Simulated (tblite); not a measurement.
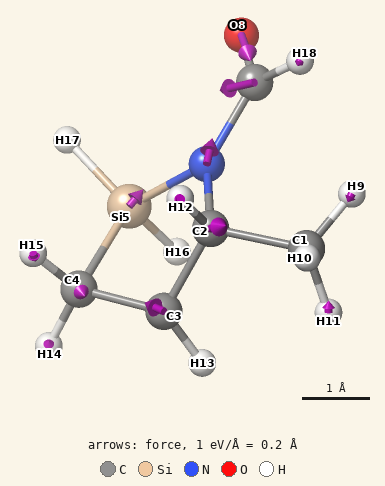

Starting geometry of C$_{5}$H$_{10}$NOSi (multiplicity 2) with the computed forces as purple arrows. The picture is a ball-and-stick view, seen at a tilt.

The calculation used GFN2-xTB geometry optimisation, gas phase (tblite 0.8.0). 

Is this structure relaxed? If not, where do the atoms go?

Answer. It isn't relaxed: the largest force vector, on a C atom, is 4.35 eV/Å. The final displacements have little in common with the starting forces (cosine between the two patterns 0.17). The energy falls by 84.6 kJ/mol in 91 geometry steps. The atom that moves furthest after the best rigid fit is an H atom (0.93 Å). Largest moves by element: H 0.93 Å, C 0.24 Å, O 0.19 Å, Si 0.12 Å, N 0.05 Å. Near-neighbour distances that change, for instance: C–N 1.430 → 1.334 Å, N–Si 1.808 → 1.756 Å, C–O 1.263 → 1.211 Å, C–C 1.519 → 1.467 Å. Among the angles between lasting bonds that change: C–N–Si 106.5° → 116.9°, Si–N–C 126.2° → 117.8°, C–C–H 113.5° → 121.6°. Among other motions, torsion angles change about C–C by about 40°.

Time and hardware: the GFN2-xTB geometry optimisation behind this (18 atoms in its input) took 0.68 s of wall time on one thread of Arm Neoverse V1, with a peak memory of 0.17 GiB. The host was shared, so the time is rough.
